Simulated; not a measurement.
## Run report: Si, geometry relaxation (part 1 of 2)

The run: geometry relaxation of Si (Cmmm, 1 atom in the cell). Method and program: DFT PBE, scalar-relativistic, plane waves, PAW, no spin polarisation.

The structure was made by a generator, so it may or may not be a known phase. Figures and captions count atoms from 1; the log counts them from 0 in places.

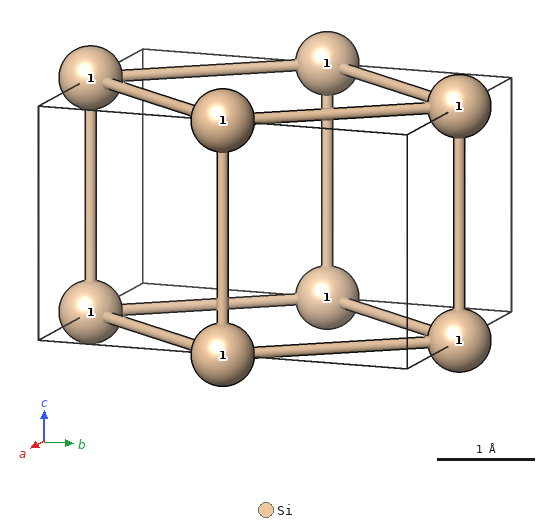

Fig. 1: The starting structure (ball-and-stick view of the cell 2 times as large as that of the calculation, set on its symmetry axes, seen slightly off an axis; atoms are numbered from 1 in the order of the input). An atom can appear more than once, as a periodic image.

**Results in brief**

| quantity | value |
| --- | --- |
| outcome | converged |
| space group (tolerance 0.01 Å) | Cmmm (65) → P6/mmm (191) |
| electrons treated | 4 |
| free energy | −635.5046 eV |
| Fermi energy | 9.869 eV |
| gap on the k-point mesh | none (metallic) |
| pressure | 0.01 GPa |
| final volume | 15.09 Å³ |
| largest force (length of the vector) at the end | under 0.001 eV/Å |
| final cell | a = 2.651 Å, b = 2.651 Å, c = 2.480 Å, α = 90.00°, β = 90.00°, γ = 119.99° |
| hardware | 1 thread of Arm Neoverse N1, 54 GiB of memory available, shared host |
| wall time | 5 min |
| peak memory | 0.52 GiB |

**Input file**
```yaml
crystal:
  lattice:
    - [1.538630098, -2.0476307394, 0.0]
    - [1.538630098, 2.0476307394, 0.0]
    - [0.0, 0.0, 2.4876609479]
  atoms:
    - { symbol: Si, position: [0.5, 0.5, 0.0] }
basis:
  ecutwfc: 420
kpoints:
  mp_grid: { grid: [22, 22, 22] }
hamiltonian:
  xc: pbe
scf:
  occupations: { method: gaussian, width: 0.1 }
output:
  forces: true
  stress: true
  eigenvalues: true
  write_density: true
  write_potential: true
  elf: true
  volumetric_format: npy
relax:
  adjacent_minimum: "off"
  f_tol: 0.01
  max_steps: 80
  cell: { stress_tol: 0.05 }
```

Run as:
```bash
dft run input.yaml --threads 1 --pin off --max-ram 2560MiB --backend cpu --events-out ev --progress --plain --runs-dir out
```

**What the program printed**
```
Engine: dft, aarch64-unknown-linux-gnu
Pseudopotentials: kind: paw
Pseudopotential: Si, paw, valence charge 4, recommended cutoff 420 eV (normal), Si.paw
Functional definition: PBE
  parameter kappa = 0.804
  parameter beta = 0.06672455060314922
  exchange = pbe_x(kappa = kappa, mu = beta*pi^2/3)
  correlation = pbe_c(beta = beta)
Crystal: 1 atoms, lattice volume = 15.675 Å³
Basis set: ecut = 420 eV, 299 PW (Γ), exchange–correlation on 36×36×36 points (8 copies of the dense FFT grid, shifted against one another)
Bands: 6, of which v1, the nominal top of the filled ones, is band 2 counted from 1 (1 counted from 0)
Symmetry: 8 space group operations
Space group: Cmmm (ITA 65), of the structure as read, at distance tolerance 2.5e-5 Å
k-points: 1596 of 10648
Non-local potential: Si, projectors of the file, l = 0: 2, l = 1: 2, l = 2: 2
PAW form: soft (Blöchl's): semilocal exchange-correlation on the pseudo side does not see the compensation charge
PAW one-centre angular grid: Si, 110 points (default); XC on 64 Gauss nodes
Initial density: superposition of atomic densities (neutral atoms: chi_scale 0, normalization atom), corrected by the library's trained network
Initial wavefunctions: pseudopotential atomic-orbital guess
Functional: x = pbe(κ = 0.804, μ = 0.2195149727645171), c = pbe(β = 0.06672455060314922)
SCF iter   1: F=—  HF=-635.454709 eV  |F-HF|=—  |Δ(HF+E_count)|=         —  Δρ=1.17e-3  dr2=1.11e-4  ethr=1.77e-3  ⟨swp⟩=5.2  Hψ=90642  notcnv=0
preconditioner: auto → none  [metal: Δε(μ)=0.007 eV  Ē_g=13.531 eV  σ=0.100 eV  W_gap=0.04  n_scr=0 (ndim 8)  ℏωp=18.8 eV  f_vac=0.000  D(μ)=0.40/eV (n_scr^D=0)]
SCF iter   2: F=—  HF=-635.454762 eV  |F-HF|=—  |Δ(HF+E_count)|=   5.29e-5  Δρ=5.61e-4  dr2=2.12e-5  ethr=2.79e-6  ⟨swp⟩=1.7  Hψ=23509  notcnv=0
SCF iter   3: F=—  HF=-635.454782 eV  |F-HF|=—  |Δ(HF+E_count)|=   1.97e-5  Δρ=8.87e-5  dr2=5.54e-7  ethr=5.29e-7  ⟨swp⟩=2.0  Hψ=12308  notcnv=0
iter 4 did not close the SCF: its close was put off for the readings that it lacked (scf_convergence_deferred on its scf_iter line)
SCF iter   4: F=-635.454782 eV  HF=-635.454782 eV  |F-HF|=1.07e-9  |Δ(HF+E_count)|=   5.28e-7  Δρ=1.63e-5  dr2=3.05e-8  ethr=1.38e-8  ⟨swp⟩=2.0  Hψ=12571  notcnv=0
iter 5 did not close the SCF: its close was put off for the readings that it lacked (scf_convergence_deferred on its scf_iter line)
SCF iter   5: F=-635.454782 eV  HF=-635.454782 eV  |F-HF|=3.24e-11  |Δ(HF+E_count)|=   3.55e-9  Δρ=1.28e-6  dr2=1.76e-10  ethr=7.62e-10  ⟨swp⟩=2.0  Hψ=12574  notcnv=0
SCF iter   6: F=-635.454782 eV  HF=-635.454782 eV  |F-HF|=7.96e-13  |Δ(HF+E_count)|=  1.82e-11  Δρ=1.01e-7  dr2=8.21e-13  ethr=4.40e-12  ⟨swp⟩=3.7  Hψ=36354  notcnv=0
SCF 1 converged in 6 iterations: F = -635.454782 eV  dr2 = 8.21e-13
  greatest PAW one-centre occupation: 0.659 electrons in one spin orbital (limit 2), on the Si atom at site 0 (counted from 0), in its partial waves of l = 0
relax step   1: F+E_penalty+E_count = -635.45478208 eV  Δ(F+E_penalty+E_count) = +0.000e0 eV  max|allowed force component| = 0.000e0 eV/Å  Δτ_max = 0.0000 Å  P = +0.391 GPa  Ω = 15.675 Å³  (6 SCF iters, accepted)
Crystal: 1 atoms, lattice volume = 15.588 Å³
Initial density: handed on by an earlier stage of this run
Initial wavefunctions: those handed on with the density
iter 1 solved again at ethr=5.49e-6 eV; its pass at ethr=3.10e-3 eV (dr2=2.20e-4 eV) is discarded
SCF iter   1: F=—  HF=-635.465841 eV  |F-HF|=—  |Δ(HF+E_count)|=         —  Δρ=1.44e-3  dr2=2.25e-4  ethr=5.49e-6  ⟨swp⟩=2.0  Hψ=101301  notcnv=0
preconditioner: auto → none  [metal: Δε(μ)=0.009 eV  Ē_g=13.536 eV  σ=0.100 eV  W_gap=0.05  n_scr=0 (ndim 8)  ℏωp=18.8 eV  f_vac=0.000  D(μ)=0.41/eV (n_scr^D=0)]
SCF iter   2: F=—  HF=-635.465838 eV  |F-HF|=—  |Δ(HF+E_count)|=   3.12e-6  Δρ=6.77e-4  dr2=4.38e-5  ethr=5.49e-6  ⟨swp⟩=1.0  Hψ=9576  notcnv=0
SCF iter   3: F=—  HF=-635.465846 eV  |F-HF|=—  |Δ(HF+E_count)|=   8.85e-6  Δρ=6.63e-5  dr2=3.38e-7  ethr=1.09e-6  ⟨swp⟩=1.1  Hψ=9693  notcnv=0
SCF iter   4: F=-635.465847 eV  HF=-635.465847 eV  |F-HF|=1.82e-10  |Δ(HF+E_count)|=   2.55e-7  Δρ=5.50e-6  dr2=2.89e-9  ethr=2.50e-9  ⟨swp⟩=8.8  Hψ=61130  notcnv=0
SCF 2 converged in 4 iterations: F = -635.465847 eV  dr2 = 2.89e-9
  greatest PAW one-centre occupation: 0.657 electrons in one spin orbital (limit 2), on the Si atom at site 0 (counted from 0), in its partial waves of l = 0
relax step   2: F+E_penalty+E_count = -635.46584673 eV  Δ(F+E_penalty+E_count) = -1.106e-2 eV  max|allowed force component| = 0.000e0 eV/Å  Δτ_max = 0.0000 Å  P = -0.019 GPa  Ω = 15.588 Å³  energy of the carried Pulay correction = +8.943e-6 eV  (4 SCF iters, dr2 threshold 1.00e-7 eV, accepted)
Crystal: 1 atoms, lattice volume = 15.438 Å³
iter 1 solved again at ethr=5.96e-6 eV; its pass at ethr=3.10e-3 eV (dr2=2.39e-4 eV) is discarded
SCF iter   1: F=—  HF=-635.478589 eV  |F-HF|=—  |Δ(HF+E_count)|=         —  Δρ=1.46e-3  dr2=2.47e-4  ethr=5.96e-6  ⟨swp⟩=2.0  Hψ=101358  notcnv=0
preconditioner: auto → none  [metal: Δε(μ)=0.006 eV  Ē_g=13.574 eV  σ=0.100 eV  W_gap=0.03  n_scr=0 (ndim 8)  ℏωp=18.9 eV  f_vac=0.000  D(μ)=0.35/eV (n_scr^D=0)]
SCF iter   2: F=—  HF=-635.478575 eV  |F-HF|=—  |Δ(HF+E_count)|=   1.41e-5  Δρ=6.79e-4  dr2=4.73e-5  ethr=5.96e-6  ⟨swp⟩=1.0  Hψ=9576  notcnv=0
SCF iter   3: F=—  HF=-635.478579 eV  |F-HF|=—  |Δ(HF+E_count)|=   4.15e-6  Δρ=6.41e-5  dr2=3.06e-7  ethr=1.18e-6  ⟨swp⟩=1.1  Hψ=9755  notcnv=0
SCF iter   4: F=-635.478579 eV  HF=-635.478579 eV  |F-HF|=6.86e-11  |Δ(HF+E_count)|=   2.49e-7  Δρ=5.69e-6  dr2=2.89e-9  ethr=2.50e-9  ⟨swp⟩=8.8  Hψ=61247  notcnv=0
SCF 3 converged in 4 iterations: F = -635.478579 eV  dr2 = 2.89e-9
  greatest PAW one-centre occupation: 0.656 electrons in one spin orbital (limit 2), on the Si atom at site 0 (counted from 0), in its partial waves of l = 0
relax step   3: F+E_penalty+E_count = -635.47857921 eV  Δ(F+E_penalty+E_count) = -1.273e-2 eV  max|allowed force component| = 0.000e0 eV/Å  Δτ_max = 0.0000 Å  P = -0.096 GPa  Ω = 15.438 Å³  energy of the carried Pulay correction = +2.584e-5 eV  (4 SCF iters, dr2 threshold 1.00e-7 eV, accepted)
Crystal: 1 atoms, lattice volume = 15.283 Å³
Basis set: ecut = 420 eV, 291 PW (Γ), exchange–correlation on 36×36×36 points (8 copies of the dense FFT grid, shifted against one another)
iter 1 solved again at ethr=6.54e-6 eV; its pass at ethr=3.10e-3 eV (dr2=2.62e-4 eV) is discarded
SCF iter   1: F=—  HF=-635.488892 eV  |F-HF|=—  |Δ(HF+E_count)|=         —  Δρ=1.43e-3  dr2=2.72e-4  ethr=6.54e-6  ⟨swp⟩=1.9  Hψ=100907  notcnv=0
preconditioner: auto → none  [metal: Δε(μ)=0.007 eV  Ē_g=13.618 eV  σ=0.100 eV  W_gap=0.04  n_scr=0 (ndim 8)  ℏωp=19.0 eV  f_vac=0.000  D(μ)=0.36/eV (n_scr^D=0)]
SCF iter   2: F=—  HF=-635.488849 eV  |F-HF|=—  |Δ(HF+E_count)|=   4.24e-5  Δρ=6.35e-4  dr2=4.85e-5  ethr=6.54e-6  ⟨swp⟩=1.0  Hψ=9576  notcnv=0
SCF iter   3: F=—  HF=-635.488842 eV  |F-HF|=—  |Δ(HF+E_count)|=   7.03e-6  Δρ=5.93e-5  dr2=2.49e-7  ethr=1.21e-6  ⟨swp⟩=1.2  Hψ=9955  notcnv=0
SCF iter   4: F=-635.488842 eV  HF=-635.488842 eV  |F-HF|=1.50e-10  |Δ(HF+E_count)|=   2.33e-7  Δρ=3.55e-6  dr2=9.98e-10  ethr=2.50e-9  ⟨swp⟩=8.7  Hψ=61179  notcnv=0
SCF 4 converged in 4 iterations: F = -635.488842 eV  dr2 = 9.98e-10
  greatest PAW one-centre occupation: 0.654 electrons in one spin orbital (limit 2), on the Si atom at site 0 (counted from 0), in its partial waves of l = 0
relax step   4: F+E_penalty+E_count = -635.48884247 eV  Δ(F+E_penalty+E_count) = -1.026e-2 eV  max|allowed force component| = 0.000e0 eV/Å  Δτ_max = 0.0000 Å  P = +0.037 GPa  Ω = 15.283 Å³  energy of the carried Pulay correction = +4.374e-5 eV  (4 SCF iters, dr2 threshold 1.00e-7 eV, accepted)
Crystal: 1 atoms, lattice volume = 15.016 Å³
Basis set: ecut = 420 eV, 287 PW (Γ), exchange–correlation on 36×36×36 points (8 copies of the dense FFT grid, shifted against one another)
iter 1 solved again at ethr=8.33e-5 eV; its pass at ethr=3.10e-3 eV (dr2=3.33e-3 eV) is discarded
SCF iter   1: F=—  HF=-635.503651 eV  |F-HF|=—  |Δ(HF+E_count)|=         —  Δρ=4.70e-3  dr2=3.40e-3  ethr=8.33e-5  ⟨swp⟩=1.0  Hψ=104621  notcnv=0
preconditioner: auto → none  [metal: Δε(μ)=0.001 eV  Ē_g=13.717 eV  σ=0.100 eV  W_gap=0.01  n_scr=0 (ndim 8)  ℏωp=19.2 eV  f_vac=0.000  D(μ)=0.36/eV (n_scr^D=0)]
SCF iter   2: F=—  HF=-635.502703 eV  |F-HF|=—  |Δ(HF+E_count)|=   9.48e-4  Δρ=1.85e-3  dr2=5.01e-4  ethr=8.33e-5  ⟨swp⟩=1.0  Hψ=9576  notcnv=0
SCF iter   3: F=—  HF=-635.502562 eV  |F-HF|=—  |Δ(HF+E_count)|=   1.42e-4  Δρ=1.43e-4  dr2=1.29e-6  ethr=1.25e-5  ⟨swp⟩=1.3  Hψ=10333  notcnv=0
SCF iter   4: F=—  HF=-635.502554 eV  |F-HF|=—  |Δ(HF+E_count)|=   7.56e-6  Δρ=7.39e-6  dr2=5.46e-9  ethr=2.50e-9  ⟨swp⟩=9.8  Hψ=65553  notcnv=0
SCF iter   5: F=-635.502554 eV  HF=-635.502554 eV  |F-HF|=2.96e-12  |Δ(HF+E_count)|=  3.23e-11  Δρ=8.96e-7  dr2=7.62e-11  ethr=1.36e-10  ⟨swp⟩=4.2  Hψ=36773  notcnv=0
SCF 5 converged in 5 iterations: F = -635.502554 eV  dr2 = 7.62e-11
  greatest PAW one-centre occupation: 0.652 electrons in one spin orbital (limit 2), on the Si atom at site 0 (counted from 0), in its partial waves of l = 0
relax step   5: F+E_penalty+E_count = -635.50255411 eV  Δ(F+E_penalty+E_count) = -1.371e-2 eV  max|allowed force component| = 0.000e0 eV/Å  Δτ_max = 0.0000 Å  P = +0.718 GPa  Ω = 15.016 Å³  energy of the carried Pulay correction = +7.397e-5 eV  (5 SCF iters, dr2 threshold 1.00e-7 eV, accepted)
Crystal: 1 atoms, lattice volume = 15.202 Å³
Basis set: ecut = 420 eV, 307 PW (Γ), exchange–correlation on 36×36×36 points (8 copies of the dense FFT grid, shifted against one another)
iter 1 solved again at ethr=1.03e-4 eV; its pass at ethr=3.10e-3 eV (dr2=4.11e-3 eV) is discarded
SCF iter   1: F=—  HF=-635.502526 eV  |F-HF|=—  |Δ(HF+E_count)|=         —  Δρ=5.08e-3  dr2=4.16e-3  ethr=1.03e-4  ⟨swp⟩=1.0  Hψ=103463  notcnv=0
preconditioner: auto → none  [metal: Δε(μ)=0.020 eV  Ē_g=13.609 eV  σ=0.100 eV  W_gap=0.11  n_scr=0 (ndim 8)  ℏωp=19.0 eV  f_vac=0.000  D(μ)=0.35/eV (n_scr^D=0)]
SCF iter   2: F=—  HF=-635.501204 eV  |F-HF|=—  |Δ(HF+E_count)|=   1.32e-3  Δρ=1.87e-3  dr2=5.44e-4  ethr=1.03e-4  ⟨swp⟩=1.0  Hψ=9576  notcnv=0
SCF iter   3: F=—  HF=-635.501019 eV  |F-HF|=—  |Δ(HF+E_count)|=   1.84e-4  Δρ=1.12e-4  dr2=8.67e-7  ethr=1.36e-5  ⟨swp⟩=1.7  Hψ=11491  notcnv=0
SCF iter   4: F=—  HF=-635.501009 eV  |F-HF|=—  |Δ(HF+E_count)|=   1.09e-5  Δρ=1.53e-5  dr2=1.77e-8  ethr=2.50e-9  ⟨swp⟩=9.6  Hψ=65187  notcnv=0
SCF iter   5: F=-635.501009 eV  HF=-635.501009 eV  |F-HF|=2.08e-11  |Δ(HF+E_count)|=   5.78e-9  Δρ=6.44e-7  dr2=5.29e-11  ethr=4.42e-10  ⟨swp⟩=4.4  Hψ=37061  notcnv=0
SCF 6 converged in 5 iterations: F = -635.501009 eV  dr2 = 5.29e-11
  greatest PAW one-centre occupation: 0.653 electrons in one spin orbital (limit 2), on the Si atom at site 0 (counted from 0), in its partial waves of l = 0
relax step   6: F+E_penalty+E_count = -635.50100860 eV  Δ(F+E_penalty+E_count) = +1.546e-3 eV  max|allowed force component| = 0.000e0 eV/Å  Δτ_max = 0.0000 Å  P = -0.813 GPa  Ω = 15.202 Å³  energy of the carried Pulay correction = +4.641e-5 eV  (5 SCF iters, dr2 threshold 1.00e-7 eV, rejected (line search))
Crystal: 1 atoms, lattice volume = 15.138 Å³
Basis set: ecut = 420 eV, 295 PW (Γ), exchange–correlation on 36×36×36 points (8 copies of the dense FFT grid, shifted against one another)
iter 1 solved again at ethr=4.37e-5 eV; its pass at ethr=3.10e-3 eV (dr2=1.75e-3 eV) is discarded
SCF iter   1: F=—  HF=-635.504521 eV  |F-HF|=—  |Δ(HF+E_count)|=         —  Δρ=3.29e-3  dr2=1.76e-3  ethr=4.37e-5  ⟨swp⟩=1.0  Hψ=99140  notcnv=0
preconditioner: auto → none  [metal: Δε(μ)=0.006 eV  Ē_g=13.644 eV  σ=0.100 eV  W_gap=0.03  n_scr=0 (ndim 8)  ℏωp=19.1 eV  f_vac=0.000  D(μ)=0.39/eV (n_scr^D=0)]
SCF iter   2: F=—  HF=-635.503952 eV  |F-HF|=—  |Δ(HF+E_count)|=   5.69e-4  Δρ=1.20e-3  dr2=2.25e-4  ethr=4.37e-5  ⟨swp⟩=1.0  Hψ=9576  notcnv=0
SCF iter   3: F=—  HF=-635.503877 eV  |F-HF|=—  |Δ(HF+E_count)|=   7.50e-5  Δρ=7.22e-5  dr2=3.88e-7  ethr=5.63e-6  ⟨swp⟩=1.7  Hψ=11777  notcnv=0
SCF iter   4: F=—  HF=-635.503867 eV  |F-HF|=—  |Δ(HF+E_count)|=   9.69e-6  Δρ=1.10e-5  dr2=7.60e-9  ethr=9.70e-9  ⟨swp⟩=2.1  Hψ=12704  notcnv=0
SCF iter   5: F=—  HF=-635.503867 eV  |F-HF|=—  |Δ(HF+E_count)|=   4.27e-9  Δρ=4.22e-7  dr2=1.55e-11  ethr=1.90e-10  ⟨swp⟩=2.0  Hψ=12627  notcnv=0
SCF iter   6: F=-635.503867 eV  HF=-635.503867 eV  |F-HF|=3.41e-13  |Δ(HF+E_count)|=  3.64e-12  Δρ=2.56e-8  dr2=6.26e-14  ethr=1.00e-12  ⟨swp⟩=4.9  Hψ=27231  notcnv=0
the search or the solves at the SCF's close seem to have found levels that the self-consistency loop had missed (the run counts 1). By its estimate they hold under 1e-12 electrons; where the run keeps them, the occupations were computed again with them
SCF 7 converged in 6 iterations: F = -635.503867 eV  dr2 = 6.26e-14
relax step   7: F+E_penalty+E_count = -635.50386731 eV  Δ(F+E_penalty+E_count) = -1.313e-3 eV  max|allowed force component| = 0.000e0 eV/Å  Δτ_max = 0.0000 Å  P = -0.339 GPa  Ω = 15.138 Å³  energy of the carried Pulay correction = +5.657e-5 eV  (6 SCF iters, accepted)
Crystal: 1 atoms, lattice volume = 15.091 Å³
iter 1 solved again at ethr=1.89e-7 eV; its pass at ethr=3.10e-3 eV (dr2=7.57e-6 eV) is discarded
SCF iter   1: F=—  HF=-635.503976 eV  |F-HF|=—  |Δ(HF+E_count)|=         —  Δρ=2.07e-4  dr2=7.77e-6  ethr=1.89e-7  ⟨swp⟩=1.8  Hψ=92383  notcnv=0
preconditioner: auto → none  [metal: Δε(μ)=0.017 eV  Ē_g=13.669 eV  σ=0.100 eV  W_gap=0.09  n_scr=0 (ndim 8)  ℏωp=19.1 eV  f_vac=0.000  D(μ)=0.39/eV (n_scr^D=0)]
SCF iter   2: F=—  HF=-635.503962 eV  |F-HF|=—  |Δ(HF+E_count)|=   1.42e-5  Δρ=7.25e-5  dr2=8.76e-7  ethr=1.89e-7  ⟨swp⟩=1.0  Hψ=9576  notcnv=0
SCF iter   3: F=-635.503962 eV  HF=-635.503962 eV  |F-HF|=4.74e-10  |Δ(HF+E_count)|=   3.47e-7  Δρ=8.96e-6  dr2=7.19e-9  ethr=2.50e-9  ⟨swp⟩=8.7  Hψ=61835  notcnv=0
SCF 8 converged in 3 iterations: F = -635.503962 eV  dr2 = 7.19e-9
```
